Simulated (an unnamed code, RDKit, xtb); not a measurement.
# C4H7FS2: ranking a sample of isomers, part 2 of 2

Which of a sample of isomers of C4H7FS2 is the most stable in the gas at 298.15 K, and what are its properties? The sample is small against all isomers, and the most stable one of this formula need not be in it.

xtb, the unnamed code and PySCF; isolated molecules.

## Step 9: The final energy

Each finalist gets a single point at CCSD(T)/def2-SVP + MP2/def2-TZVPP - MP2/def2-SVP.

c864a, CCSD(T)/def2-SVP:

Input file input.yaml:

```yaml
crystal:
  periodic: [false, false, false]
  atoms:
    - {symbol: C, position_ang: [-0.813939, 0.590512, 2.405710]}
    - {symbol: C, position_ang: [-0.207010, 1.109521, 1.102173]}
    - {symbol: C, position_ang: [1.032079, 1.998668, 1.299664]}
    - {symbol: C, position_ang: [-0.048045, -0.584201, 3.041151]}
    - {symbol: F, position_ang: [-2.109735, 0.149782, 2.154574]}
    - {symbol: S, position_ang: [2.096742, 1.483400, 2.726702]}
    - {symbol: S, position_ang: [1.757179, -0.582606, 2.670926]}
    - {symbol: H, position_ang: [-0.893396, 1.418523, 3.130371]}
    - {symbol: H, position_ang: [-0.984979, 1.690195, 0.580854]}
    - {symbol: H, position_ang: [0.041334, 0.251573, 0.458154]}
    - {symbol: H, position_ang: [1.633809, 2.033900, 0.379363]}
    - {symbol: H, position_ang: [0.741168, 3.030625, 1.556385]}
    - {symbol: H, position_ang: [-0.428252, -1.514721, 2.588866]}
    - {symbol: H, position_ang: [-0.220155, -0.627771, 4.126679]}
basis:
  gaussian:
    orbitals: def2-SVP
correlation:
  method: ccsd_t
  frozen_orbitals: {C: 1, F: 1, H: 0, S: 5}
```

Launch:

```console
$ dft run input.yaml --threads 4 --pin off --max-ram 7830MiB --events-out events.jsonl --progress --plain --runs-dir runs
```

The log of the run (excerpt; [...] marks lines left out):

```text
Warning: RAYON_NUM_THREADS=4 ignored (pool sized by the plan → 4); use --threads N
Functional definition: HF
  name "HF"
[...]
1397 factors; integrals over basis functions are off by at most 1.3e-3 eV
[...]
mean field -28560.72424730 eV, -1049.5872569339 hartree, gradient 3.0e-6 eV, S^2 0.000000; 0 other end points of the search recorded, 0 dependent functions left out
15 core orbitals not correlated: weight in the atoms' cores, before any rotation towards them, 1.000 or more for the frozen orbitals, at most 0.000 for the correlated occupied ones
reference -28560.72424730 eV, -1049.5872569339 hartree; 21, 21 occupied and 105, 105 virtual orbitals, 1397 factors
second order -27.13360028 eV of doubles, -0.00000000 eV of singles
cycle   1  -28.17348203 eV  change    -1.0e0 eV  update   1.1e-1
[...]
cycle   9  -29.02505145 eV  change   -1.3e-5 eV  update   3.5e-5
perturbative correction -0.91875493 eV, -0.0337636210 hartree
Total energy: -28590.66805367 eV, -1050.6876715217 hartree
```

It took 7.2 s on 4 threads of AMD EPYC 9R45 (Zen 5), shared host; peak memory 1.1 GiB.

## Step 10: c864a at MP2/def2-TZVPP

Edit input.yaml of step 9 so:

```diff
@@ -19,5 +19,5 @@
   gaussian:
-    orbitals: def2-SVP
+    orbitals: def2-TZVPP
 correlation:
-  method: ccsd_t
+  method: mp2
   frozen_orbitals: {C: 1, F: 1, H: 0, S: 5}
```

Launch:

```console
$ dft run input.yaml --threads 4 --pin off --max-ram 7830MiB --events-out events.jsonl --progress --plain --runs-dir runs
```

The log of the run:

```text
Warning: RAYON_NUM_THREADS=4 ignored (pool sized by the plan → 4); use --threads N
[... 2 set-up lines as earlier in the session ...]
  exchange = exact_x
  correlation = 0
2003 factors; integrals over basis functions are off by at most 1.0e-3 eV
mean field evaluation 1: about -28572.2826 eV, gradient 3.6e1 eV
mean field evaluation 2: about -28572.7281 eV, gradient 3.6e1 eV
mean field evaluation 4: about -28576.3816 eV, gradient 5.0e0 eV
mean field evaluation 8: about -28576.4628 eV, gradient 2.6e-1 eV
mean field -28576.46316238 eV, -1050.1656513950 hartree, gradient 2.3e-6 eV, S^2 0.000000; 0 other end points of the search recorded, 0 dependent functions left out
15 core orbitals not correlated: weight in the atoms' cores, before any rotation towards them, 1.000 or more for the frozen orbitals, at most 0.000 for the correlated occupied ones
reference -28576.46316238 eV, -1050.1656513950 hartree; 21, 21 occupied and 301, 301 virtual orbitals, 2003 factors
second order -34.65455962 eV of doubles, -0.00000000 eV of singles
Total energy: -28611.11772200 eV, -1051.4391829713 hartree
```

Wall time 3.3 s (4 threads of AMD EPYC 9R45 (Zen 5), shared host); peak memory 1.3 GiB.

## Step 11: c274a at CCSD(T)/def2-SVP

Input file input.yaml:

```yaml
crystal:
  periodic: [false, false, false]
  atoms:
    - {symbol: C, position_ang: [-1.589408, 1.500847, 1.417048]}
    - {symbol: C, position_ang: [-0.195629, 1.168615, 1.928041]}
    - {symbol: C, position_ang: [0.604576, 0.248399, 1.003562]}
    - {symbol: C, position_ang: [1.504895, -0.008347, 3.583604]}
    - {symbol: F, position_ang: [0.510310, 2.361695, 2.048205]}
    - {symbol: S, position_ang: [2.053160, -0.467844, 1.882939]}
    - {symbol: S, position_ang: [-0.279304, 0.353880, 3.571405]}
    - {symbol: H, position_ang: [-1.509897, 1.981817, 0.430017]}
    - {symbol: H, position_ang: [-2.080793, 2.205309, 2.103545]}
    - {symbol: H, position_ang: [-2.208224, 0.596979, 1.326292]}
    - {symbol: H, position_ang: [-0.039148, -0.564361, 0.638181]}
    - {symbol: H, position_ang: [0.966919, 0.834868, 0.145230]}
    - {symbol: H, position_ang: [1.683900, -0.854550, 4.261812]}
    - {symbol: H, position_ang: [2.065471, 0.870707, 3.930862]}
basis:
  gaussian: {orbitals: def2-SVP}
correlation: {method: ccsd_t, frozen_orbitals: {C: 1, F: 1, H: 0, S: 5}}
```

Launch:

```console
$ dft run input.yaml --threads 4 --pin off --max-ram 7830MiB --events-out events.jsonl --progress --plain --runs-dir runs
```

The log of the run (excerpt; [...] marks lines left out):

```text
Warning: RAYON_NUM_THREADS=4 ignored (pool sized by the plan → 4); use --threads N
[... 2 set-up lines as earlier in the session ...]
[...]
1394 factors; integrals over basis functions are off by at most 1.2e-3 eV
[...]
mean field -28560.69977334 eV, -1049.5863575328 hartree, gradient 2.7e-6 eV, S^2 0.000000; 0 other end points of the search recorded, 0 dependent functions left out
15 core orbitals not correlated: weight in the atoms' cores, before any rotation towards them, 1.000 or more for the frozen orbitals, at most 0.000 for the correlated occupied ones
reference -28560.69977334 eV, -1049.5863575328 hartree; 21, 21 occupied and 105, 105 virtual orbitals, 1394 factors
second order -27.30489372 eV of doubles, -0.00000000 eV of singles
cycle   1  -28.24303477 eV  change   -9.4e-1 eV  update   1.2e-1
[...]
cycle   9  -29.11255888 eV  change    2.1e-6 eV  update   2.4e-5
perturbative correction -0.93970928 eV, -0.0345336792 hartree
Total energy: -28590.75204151 eV, -1050.6907580178 hartree
```

Wall time 7.2 s (4 threads of AMD EPYC 9R45 (Zen 5), shared host); peak memory 1.1 GiB.

## Step 12: Putting it together

Energies in kcal/mol from c274a; G adds the thermal terms to the CCSD(T)/def2-SVP + MP2/def2-TZVPP - MP2/def2-SVP energy. The columns left of the relaxed level are at the tight-binding geometries.

```tsv
label	SMILES	spin	GFN2-xTB	HF/STO-3G	r2SCAN-D4/def2-SVP	B3LYP/def2-SVP	HF/def2-SVP	MP2/def2-SVP	CCSD(T)/def2-SVP + MP2/def2-TZVPP - MP2/def2-SVP	G	share at equilibrium	T1
c274a	C[C@]1(F)CSCS1	singlet	0.0	0.0	0.0	0.0	0.0	0.0	0.0	0.0	96.2 %	0.010
c864a	F[C@@H]1CCSSC1	singlet	-15.2	5.9	1.1	-0.4	-0.6	3.4	0.4	2.2	2.4 %	0.010
c546a	C[C@@H]1SC[C@H](F)S1	singlet	0.4	2.5	3.1	1.1	1.8	1.1	2.1	2.5	1.4 %	0.011
c054b	FCC1SCCS1	singlet	2.9	7.1	5.3	4.2	2.8	4.1	4.1	4.3	0.1 %	0.010
c293a	FC1SCCCS1	singlet	4.4	4.7	5.8	6.1	7.8	7.7	7.7	8.9	< 0.1 %	0.011
```

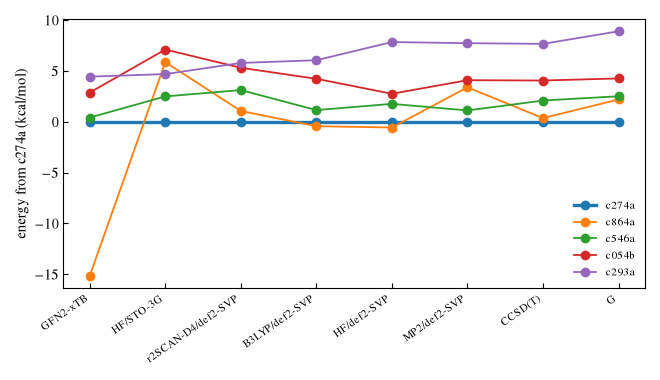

The finalists at each level, measured from c274a.

Lowest found: c274a, `C[C@]1(F)CSCS1`, a singlet. Bond lengths: C1–C2 1.521 Å, C2–C3 1.530 Å, C2–F5 1.391 Å, C3–S6 1.840 Å, C4–S6 1.845 Å, C2–S7 1.836 Å, C4–S7 1.821 Å, C1–H8 1.101 Å, C1–H9 1.100 Å, C1–H10 1.099 Å, C3–H11 1.099 Å, C3–H12 1.101 Å, C4–H13 1.099 Å, C4–H14 1.099 Å. Some angles: C1–C2–C3 114.0°, C1–C2–F5 107.9°, C1–C2–S7 110.8°, C3–C2–F5 107.6°, C3–C2–S7 107.3°, F5–C2–S7 109.0°, C2–C3–S6 110.9°, C3–S6–C4 96.3°, S6–C4–S7 109.5°, C2–S7–C4 92.8°.

```xyz
14

C    -1.5894    1.5008    1.4170
C    -0.1956    1.1686    1.9280
C     0.6046    0.2484    1.0036
C     1.5049   -0.0083    3.5836
F     0.5103    2.3617    2.0482
S     2.0532   -0.4678    1.8829
S    -0.2793    0.3539    3.5714
H    -1.5099    1.9818    0.4300
H    -2.0808    2.2053    2.1035
H    -2.2082    0.5970    1.3263
H    -0.0391   -0.5644    0.6382
H     0.9669    0.8349    0.1452
H     1.6839   -0.8546    4.2618
H     2.0655    0.8707    3.9309
```

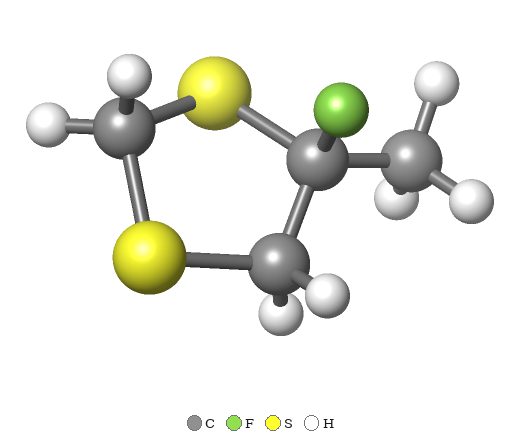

The lowest structure found, seen from a chosen angle (carbon grey, fluorine green, sulfur yellow, hydrogen white).

## Step 13: Results

What follows sums up all 2 parts.

| quantity | value |
| --- | --- |
| lowest structure found | C[C@]1(F)CSCS1, singlet |
| next finalist | F[C@@H]1CCSSC1, singlet, 2.2 kcal/mol higher in G |
| share at equilibrium, among the finalists | 96.2 % |
| funnel | 33 starts, 30 minima at GFN2-xTB, 16 screening runs, 6 relaxed, 5 ranked |

What this shows: The lowest structure found is `C[C@]1(F)CSCS1`. The margin, 2.2 kcal/mol, is modest. HF/STO-3G, r2SCAN-D4/def2-SVP and MP2/def2-SVP already put its bonding pattern lowest among the structures in one piece; GFN2-xTB, B3LYP/def2-SVP and HF/def2-SVP favour the singlet F[C@@H]1CCSSC1. 6 minima inside the window were never screened. Lowest found is not proven lowest: the search is finite, and each finalist counts with one conformer. Only 12 drawn patterns were tried, so whole families of isomers are missing, and the result ranks this sample alone. The lowest isomer need not be the one that is made and kept in a bottle, which depends on barriers.
